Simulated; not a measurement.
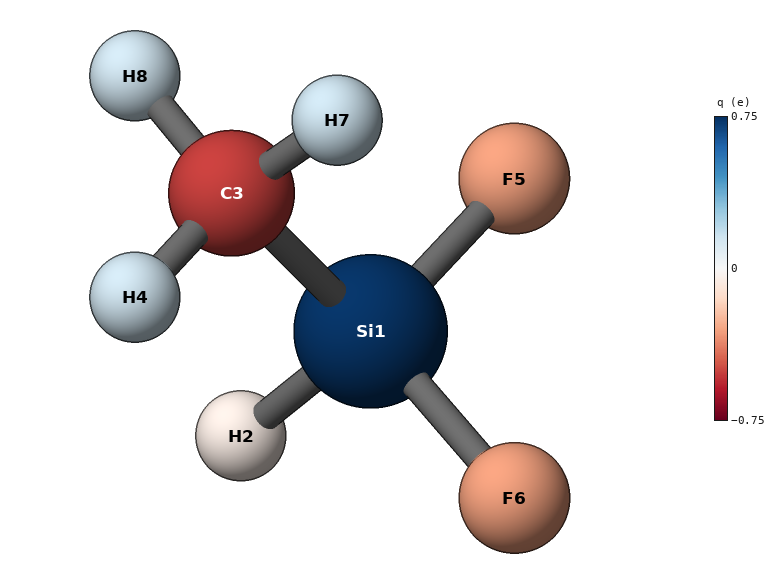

Atoms are coloured by their Mulliken charges. The computed structure is the end point of a PBE0-D4/def2-TZVP optimisation. Properties computed with RKS PBE0-D4/def2-TZVP.

List the Mulliken charges.

| atom | value (e) |
| --- | --- |
| Si1 | 0.73 |
| H2 | −0.05 |
| C3 | −0.51 |
| H4 | 0.15 |
| F5 | −0.31 |
| F6 | −0.31 |
| H7 | 0.15 |
| H8 | 0.15 |

Mulliken values depend strongly on the basis set and can even reverse the polarity of a bond.

Run time: the PBE0-D4/def2-TZVP vibrational analysis behind this (8 atoms in its input) took 37 s of wall time on 2 threads of AMD EPYC 9R45. The host was shared with other jobs. The program was a development build.
